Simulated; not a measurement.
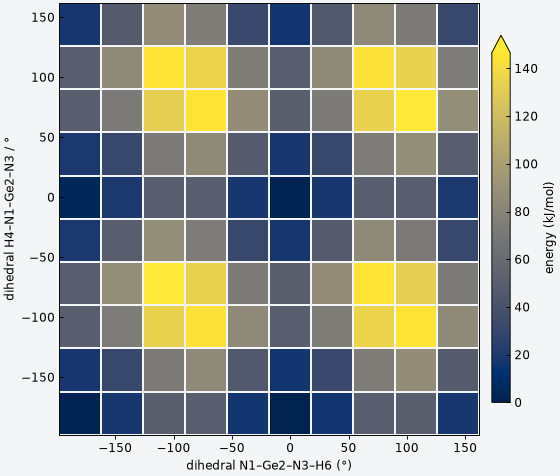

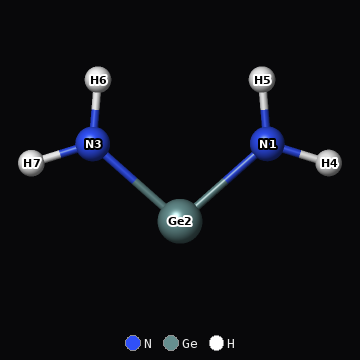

Energy landscape of GeH4N2, SMILES [NH2][Ge][NH2]. 
- The first coordinate is: dihedral N1–Ge2–N3–H6; the second: dihedral H4–N1–Ge2–N3.
- Nothing is relaxed (all other coordinates rigid).
- The scan uses a 10 × 10 grid; 50 points were computed and 50 follow by symmetry.
- Points are written as (first, second).
- All energies are given in kJ/mol relative to the lowest grid point.
- Energies and slopes of some neighbouring points disagree (a jump in structure or state, or too coarse a mesh).
- Method: RKS r2SCAN-D4/def2-TZVP.

The picture shows one coloured cell a grid point, one colour for all values above the top of the scale. The second picture is the structure at the lowest point.

**Describe this landscape.**

The lowest grid point is at (0°, −180°). Some other grid points that lie below all their computed neighbours, which need not make them true minima: (−180°, −180°) (1.6 kJ/mol higher); (0°, 0°) (1.6 kJ/mol higher); (−180°, 0°) (3.5 kJ/mol higher). The highest grid point, (−108°, −72°), lies 147 kJ/mol above the lowest.

The values on the grid:

| dihedral H4–N1–Ge2–N3 ↓, dihedral N1–Ge2–N3–H6 → | −180 | −144 | −108 | −72 | −36 | 0 | 36 | 72 | 108 | 144 |
| --- | --- | --- | --- | --- | --- | --- | --- | --- | --- | --- |
| 144 | 18 | 47 | 86 | 75 | 31 | 17 | 45 | 84 | 73 | 31 |
| 108 | 50 | 85 | 145 | 135 | 75 | 50 | 84 | 143 | 134 | 74 |
| 72 | 50 | 72 | 132 | 145 | 86 | 51 | 73 | 134 | 147 | 87 |
| 36 | 19 | 31 | 72 | 85 | 47 | 18 | 31 | 74 | 87 | 49 |
| 0 | 4 | 19 | 50 | 50 | 18 | 2 | 18 | 50 | 50 | 19 |
| −36 | 19 | 49 | 87 | 74 | 31 | 18 | 47 | 85 | 72 | 31 |
| −72 | 50 | 87 | 147 | 134 | 73 | 51 | 86 | 145 | 132 | 72 |
| −108 | 50 | 74 | 134 | 143 | 84 | 50 | 75 | 135 | 145 | 85 |
| −144 | 18 | 31 | 73 | 84 | 45 | 17 | 31 | 75 | 86 | 47 |
| −180 | 2 | 18 | 51 | 50 | 17 | 0 | 17 | 50 | 51 | 18 |

Each point was launched as `dft run input.yaml --threads 1 --pin off --max-ram 2560MiB --backend cpu --events-out ev --progress --plain --runs-dir out`. Time for the 50 points that were run: 6.2 min on 1 thread of Arm Neoverse V1 (shared host).
